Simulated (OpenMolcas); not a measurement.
## Single-point calculation of B₂O₂ (part 1 of 2)

B₂O₂ (diboron dioxide), multiplicity 3, computed with HF/STO-3G, UHF (OpenMolcas 26.06).

The geometry is that of the parent species in another charge or spin state. The geometry comes from this level: PBE0-D4/def2-TZVP.

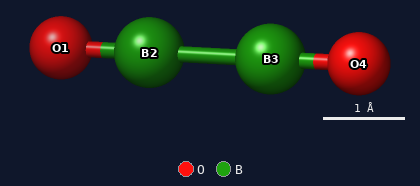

Fig. 1: The input geometry (ball-and-stick view, seen at a tilt; atoms are numbered from 1 in the order of the input). Bond lengths as drawn: B–B 1.64 Å and B–O 1.20 Å.

### Input
```
* B2O2 Hartree-Fock
>>> EXPORT MOLCAS_PRINT=2

&GATEWAY
  BasLib=$CurrDir
  BasisSet
  O.STO-3G....
  O1 -0.743090 0.459760 1.817650 angstrom
  O4 0.743230 -0.459920 -1.817550 angstrom
  End of Basis
  BasisSet
  B.STO-3G....
  B2 -0.302300 0.187070 0.739120 angstrom
  B3 0.302150 -0.186920 -0.739220 angstrom
  End of Basis

&SEWARD

&SCF
  UHF
  Spin=3
  Thresholds=1e-10 1e-07 1e-07 1e-05
  PrOrbitals=1 2
```

Machine: 1 thread of Arm Neoverse V2, 24 GiB of memory available, shared host.

Run as:
```bash
export MOLCAS_MEM=1860
pymolcas test.inp > test.log
```

### The program's output
```
--- Start Module: gateway ---

                                              &GATEWAY

                       available to each process: 1.9 GB of memory, 1 thread

 Basis Set     1 Label: O.STO-3G....
 Basis set is read from library:.
 basistype.tbl is not found

 Basis Set     2 Label: B.STO-3G....
 Basis set is read from library:.
 basistype.tbl is not found

++    Symmetry information:
      ---------------------

                    Character Table for C1

                             E
                    a        1  x, y, xy, Rz, z, xz, Ry, yz, Rx, I
--

++    Basis set information:
      ----------------------

      Basis set label: O.STO-3G.........

      Electronic valence basis set:
      ------------------
      Associated Effective Charge   8.000000 au
      Associated Actual Charge      8.000000 au
      Nuclear Model: Point charge

      Shell  nPrim  nBasis  Cartesian Spherical Contaminant
         s       6       2        X
         p       3       1        X

      Basis set label: B.STO-3G.........

      Electronic valence basis set:
      ------------------
      Associated Effective Charge   5.000000 au
      Associated Actual Charge      5.000000 au
      Nuclear Model: Point charge

      Shell  nPrim  nBasis  Cartesian Spherical Contaminant
         s       6       2        X
         p       3       1        X
--

++    Molecular structure info:
      -------------------------

                    ************************************************
                    **** Cartesian Coordinates / bohr, angstrom ****
                    ************************************************

     Center  Label                x              y              z                     x              y              z
        1      O1              -1.404237       0.868820       3.434861             -0.743090       0.459760       1.817650
        2      O4               1.404501      -0.869123      -3.434672              0.743230      -0.459920      -1.817550
        3      B2              -0.571264       0.353511       1.396734             -0.302300       0.187070       0.739120
        4      B3               0.570981      -0.353228      -1.396923              0.302150      -0.186920      -0.739220

                    ***************************************
                    *    InterNuclear Distances / bohr    *
                    ***************************************

               1 O1            2 O4            3 B2            4 B3
    1 O1       0.000000
    2 O4       7.622331        0.000000
    3 B2       2.261271        5.361060        0.000000
    4 B3       5.361065        2.261266        3.099795        0.000000

                    *******************************************
                    *    InterNuclear Distances / angstrom    *
                    *******************************************

               1 O1            2 O4            3 B2            4 B3
    1 O1       0.000000
    2 O4       4.033564        0.000000
    3 B2       1.196613        2.836951        0.000000
    4 B3       2.836954        1.196610        1.640341        0.000000
--

            Nuclear Potential Energy             66.76222292 au

--- Stop Module: gateway /rc=_RC_ALL_IS_WELL_ ---

--- Start Module: seward ---

                                              &SEWARD

                       available to each process: 1.9 GB of memory, 1 thread

               SEWARD will generate:
                  Multipole Moment integrals up to order  2
                  Kinetic Energy integrals
                  Nuclear Attraction integrals (point charge)
                  One-Electron Hamiltonian integrals
                  Velocity integrals
                  Orbital angular momentum around (  0.0000  -0.0000   0.0000 )
                  Velocity quadrupole around (  0.0000  -0.0000   0.0000 )
                  Two-Electron Repulsion integrals

                   Integrals are discarded if absolute value <: 1.00E-14
                   Integral cutoff threshold is set to       <: 1.00E-16

            Nuclear Potential Energy             66.76222292 au

      Basis set specifications :
      Symmetry species         a
      Basis functions           20

--- Stop Module: seward /rc=_RC_ALL_IS_WELL_ ---

--- Start Module: scf ---

                                                &SCF

                       available to each process: 1.9 GB of memory, 1 thread

++    Input section:
      --------------

      Header of the integral files:

      Cartesian coordinates in angstrom:
      -----------------------------------------------------
      No.  Label        X            Y            Z
      -----------------------------------------------------
       1   O1        -0.74309000   0.45976000   1.81765000
       2   O4         0.74323000  -0.45992000  -1.81755000
       3   B2        -0.30230000   0.18707000   0.73912000
       4   B3         0.30215000  -0.18692000  -0.73922000
      -----------------------------------------------------
      Nuclear repulsion energy =   66.76222292
--

++    Orbital specifications:
      -----------------------

      Symmetry species               1
                                     a
      Frozen orbitals                0
      Start temperature = 0.500
      End temperature   = 0.010
      Temperature Factor= 0.460
      Deleted orbitals               0
      Total number of orbitals      20
      Number of basis functions     20
--

      Molecular charge                           0.000

++    Optimization specifications:
      ----------------------------

      SCF Algorithm: Conventional USCF
      D(i)-D(i-1) density differences are used
      Number of density matrices in core                 5
      Maximum number of NDDO SCF iterations            400
      Maximum number of HF SCF iterations              400
      Threshold for SCF energy change             1.00E-10
      Threshold for density matrix                1.00E-07
      Threshold for Fock matrix                   1.00E-07
      Threshold for linear dependence             1.00E-09
      Threshold at which DIIS is turned on        1.50E-01
      Maximum depth in the DIIS procedure                5
      Maximum depth in the BFGS Hessian update          30
      Threshold at which QNR/C2DIIS is turned on  7.50E-02
      Threshold for Norm(delta) (QNR/C2DIIS)      1.00E-05
      All orbitals punched on: UHFORB
--

      Input vectors read from INPORB
      Orbital file label: *Guess orbitals

++ Convergence information
                               UHF SCF        iterations: Energy and convergence statistics

Iter     Tot. SCF        One-elec.       Two-elec.     Energy      Max Dij or  Max Fij      DNorm      TNorm      AccCon     Time
         Energy          Energy          Energy        Change      Delta Norm                                                in Sec.
   1  -190.543033313  -399.051191091   141.745934863   0.00E+00    1.02E-01*   2.50E-01*    9.29E+00   4.95E+01   None         0.
   2  -194.400292376  -405.435146598   144.272631307  -3.86E+00*   6.31E-01*   3.09E-01*    6.35E+00   4.97E+01   EDIIS        0.
   3  -194.887182209  -399.674790205   138.025385081  -4.87E-01*   3.16E-01*   2.78E-01*    3.38E+00   4.89E+01   EDIIS        0.
   4  -195.743292017  -405.078409912   142.572894979  -8.56E-01*   4.12E-01*   1.87E-01*    1.90E+00   4.94E+01   EDIIS        0.
   5  -195.844249696  -401.397215986   138.790743375  -1.01E-01*   1.04E-01*   1.36E-01*    1.70E+00   4.90E+01   EDIIS        0.
   6  -196.051113277  -403.266755872   140.453419680  -2.07E-01*   9.21E-02*   3.41E-02*    6.66E-01   4.92E+01   EDIIS        0.
   7  -196.057426782  -403.092625560   140.272975863  -6.31E-03*   3.86E-02*   2.10E-02*    1.79E-01   4.92E+01   EDIIS        0.
   8  -196.060380480  -403.167048797   140.344445402  -2.95E-03*   4.50E-02*   1.47E-02*    1.24E-01   4.92E+01   EDIIS        0.
   9  -196.061938051  -403.084567063   140.260406098  -1.56E-03*   1.92E-02*   9.95E-03*    8.85E-02   4.92E+01   EDIIS        0.
  10  -196.225845236  -403.112481554   140.124413403  -1.64E-01*   1.68E-01*   5.13E-02*    1.77E+00   4.92E+01   EDIIS        0.
  11  -196.263307672  -403.091574044   140.066043458  -3.75E-02*   1.09E-01*   3.38E-02*    3.59E-01   4.92E+01   EDIIS        0.
  12  -196.268489622  -403.088612140   140.057899603  -5.18E-03*   7.44E-02*   2.33E-02*    1.85E-01   4.92E+01   EDIIS        0.

       Fermi aufbau procedure completed!
      nOcc(alpha)=   14
      nOcc(beta) =   12

  13  -196.270885181  -403.079189679   140.046081583  -2.40E-03*   1.03E-02*   4.78E-02*    1.25E-01   4.92E+01   c2DIIS       0.
  14  -196.272884849  -403.073655707   140.038547943  -2.00E-03*   1.02E-02*   2.28E-03*    3.53E-02   4.92E+01   QNRc2DIIS    0.
  15  -196.272916277  -403.068688009   140.033548816  -3.14E-05*   2.40E-02*   1.50E-03*    1.44E-02   4.92E+01   QNRc2DIIS    0.
  16  -196.272949521  -403.073802117   140.038629681  -3.32E-05*   6.90E-03*   6.58E-04*    3.15E-02   4.92E+01   QNRc2DIIS    0.
  17  -196.272955039  -403.074849085   140.039671131  -5.52E-06*   2.02E-02*   5.45E-04*    9.32E-03   4.92E+01   QNRc2DIIS    0.
  18  -196.272959065  -403.078591088   140.043409108  -4.03E-06*   9.90E-03*   1.26E-03*    2.73E-02   4.92E+01   QNRc2DIIS    0.
  19  -196.272975009  -403.077497505   140.042299581  -1.59E-05*   3.31E-02*   1.26E-03*    1.25E-02   4.92E+01   QNRc2DIIS    0.
  20  -196.272948183  -403.069369432   140.034198334   2.68E-05*   1.09E-02*   1.04E-03*    4.55E-02   4.92E+01   QNRc2DIIS    0.
  21  -196.272959714  -403.075764589   140.040581960  -1.15E-05*   9.15E-03*   5.66E-04*    1.73E-02   4.92E+01   QNRc2DIIS    0.
  22  -196.272949347  -403.078533688   140.043361426   1.04E-05*   1.58E-02*   8.22E-04*    1.20E-02   4.92E+01   QNRc2DIIS    0.
  23  -196.272918317  -403.085792717   140.050651485   3.10E-05*   1.27E-02*   2.25E-03*    2.02E-02   4.92E+01   QNRc2DIIS    0.
  24  -196.272952079  -403.077857348   140.042682354  -3.38E-05*   1.43E-02*   1.01E-03*    1.88E-02   4.92E+01   QNRc2DIIS    0.
  25  -196.272959299  -403.072973682   140.037791468  -7.22E-06*   1.23E-02*   9.83E-04*    2.03E-02   4.92E+01   QNRc2DIIS    0.
  26  -196.272962812  -403.073357947   140.038172220  -3.51E-06*   1.51E-02*   6.39E-04*    1.65E-02   4.92E+01   QNRc2DIIS    0.
  27  -196.272967103  -403.071020685   140.035830667  -4.29E-06*   1.55E-02*   1.57E-03*    2.04E-02   4.92E+01   QNRc2DIIS    0.
  28  -196.272962758  -403.071034496   140.035848823   4.34E-06*   1.35E-02*   1.23E-03*    2.01E-02   4.92E+01   QNRc2DIIS    0.
  29  -196.272968719  -403.071753769   140.036562136  -5.96E-06*   1.41E-02*   7.34E-04*    1.83E-02   4.92E+01   QNRc2DIIS    0.
  30  -196.272965480  -403.075333891   140.040145496   3.24E-06*   1.67E-02*   4.58E-04*    1.94E-02   4.92E+01   QNRc2DIIS    0.
  31  -196.272977076  -403.074252686   140.039052695  -1.16E-05*   2.25E-03*   4.62E-04*    2.23E-02   4.92E+01   QNRc2DIIS    0.
  32  -196.272976457  -403.074871655   140.039672284   6.20E-07*   2.07E-02*   4.59E-04*    3.02E-03   4.92E+01   QNRc2DIIS    0.
  33  -196.272981553  -403.071854071   140.036649603  -5.10E-06*   4.23E-03*   8.75E-04*    2.78E-02   4.92E+01   QNRc2DIIS    0.
  34  -196.272984371  -403.072367822   140.037160536  -2.82E-06*   6.49E-02*   7.92E-04*    5.78E-03   4.92E+01   QNRc2DIIS    0.
  35  -196.272993126  -403.072410026   140.037193985  -8.75E-06*   1.35E-02*   9.88E-04*    8.71E-02   4.92E+01   QNRc2DIIS    0.
  36  -196.273001253  -403.072677584   140.037453415  -8.13E-06*   5.24E-02*   7.36E-04*    1.79E-02   4.92E+01   QNRc2DIIS    0.
  37  -196.272993115  -403.073944976   140.038728946   8.14E-06*   7.80E-02*   4.08E-04*    7.01E-02   4.92E+01   QNRc2DIIS    0.
  38  -196.273003730  -403.071629419   140.036402774  -1.06E-05*   1.01E-02*   9.95E-04*    1.05E-01   4.92E+01   QNRc2DIIS    0.
  39  -196.272993194  -403.069996437   140.034780327   1.05E-05*   1.25E-01*   1.09E-03*    1.30E-02   4.92E+01   QNRc2DIIS    0.
  40  -196.272975585  -403.078071941   140.042873441   1.76E-05*   1.43E-02*   6.68E-04*    1.67E-01   4.92E+01   QNRc2DIIS    0.
  41  -196.272983626  -403.078131497   140.042924956  -8.04E-06*   3.94E-02*   9.28E-04*    1.89E-02   4.92E+01   QNRc2DIIS    0.
  42  -196.272957430  -403.080227901   140.045047556   2.62E-05*   1.11E-01*   9.85E-04*    5.28E-02   4.92E+01   QNRc2DIIS    0.
  43  -196.272998544  -403.072587030   140.037365571  -4.11E-05*   1.23E-02*   4.98E-04*    1.49E-01   4.92E+01   QNRc2DIIS    0.
  44  -196.273001481  -403.073586321   140.038361925  -2.94E-06*   2.68E-03*   1.45E-04*    1.65E-02   4.92E+01   QNRc2DIIS    0.
  45  -196.273001612  -403.074585521   140.039360994  -1.31E-07*   4.93E-04*   6.56E-05*    3.64E-03   4.92E+01   QNRc2DIIS    0.
  46  -196.273001639  -403.074355134   140.039130580  -2.68E-08*   6.09E-04*   3.22E-05*    6.57E-04   4.92E+01   QNRc2DIIS    0.
  47  -196.273001647  -403.074322410   140.039097848  -8.38E-09*   1.25E-04*   1.01E-05*    8.38E-04   4.92E+01   QNRc2DIIS    0.
  48  -196.273001648  -403.074350618   140.039126055  -6.59E-10*   6.00E-05*   3.02E-06*    1.68E-04   4.92E+01   QNRc2DIIS    0.
  49  -196.273001648  -403.074334968   140.039110405  -1.14E-10*   1.41E-05*   1.20E-06*    8.46E-05   4.92E+01   QNRc2DIIS    0.
  50  -196.273001648  -403.074342518   140.039117955  -1.76E-11    3.64E-06    3.72E-07*    1.92E-05   4.92E+01   QNRc2DIIS    0.
  51  -196.273001648  -403.074341695   140.039117132  -1.93E-12    8.01E-07    2.55E-07*    5.24E-06   4.92E+01   QNRc2DIIS    0.
  52  -196.273001648  -403.074341781   140.039117218  -3.98E-13    4.59E-07    2.55E-07*    1.09E-06   4.92E+01   QNRc2DIIS    0.
  53  -196.273001648  -403.074341936   140.039117373  -1.71E-13    5.58E-07    2.50E-07*    5.83E-07   4.92E+01   QNRc2DIIS    0.
  54  -196.273001648  -403.074341977   140.039117414   1.71E-13*   3.73E-07    2.40E-07*    8.08E-07   4.92E+01   QNRc2DIIS    0.
  55  -196.273001648  -403.074342018   140.039117455  -2.27E-13    8.18E-07    2.35E-07*    4.66E-07   4.92E+01   QNRc2DIIS    0.
  56  -196.273001648  -403.074342078   140.039117515  -2.27E-13    3.56E-07    2.26E-07*    1.04E-06   4.92E+01   QNRc2DIIS    0.
  57  -196.273001648  -403.074342053   140.039117490  -2.84E-13    3.16E-07    2.20E-07*    4.22E-07   4.92E+01   QNRc2DIIS    0.
  58  -196.273001648  -403.074342028   140.039117465   0.00E+00    3.07E-07    2.14E-07*    3.65E-07   4.92E+01   QNRc2DIIS    0.
  59  -196.273001648  -403.074342018   140.039117455  -5.68E-14    3.76E-07    2.07E-07*    3.53E-07   4.92E+01   QNRc2DIIS    0.
  60  -196.273001648  -403.074342014   140.039117451  -2.84E-13    3.85E-07    2.00E-07*    4.38E-07   4.92E+01   QNRc2DIIS    0.
  61  -196.273001648  -403.074342014   140.039117451   5.68E-14*   8.54E-06    1.93E-07*    4.44E-07   4.92E+01   QNRc2DIIS    0.
  62  -196.273001648  -403.074342033   140.039117470  -1.19E-12    1.65E-07    2.47E-08     9.37E-06   4.92E+01   QNRc2DIIS    0.

       Convergence after  62 Iterations
--

 *****************************************************************************************************************************
 *                                             SCF/KS-DFT Program, Final results                                             *
 *                                                       Final Results                                                       *
 *****************************************************************************************************************************
```
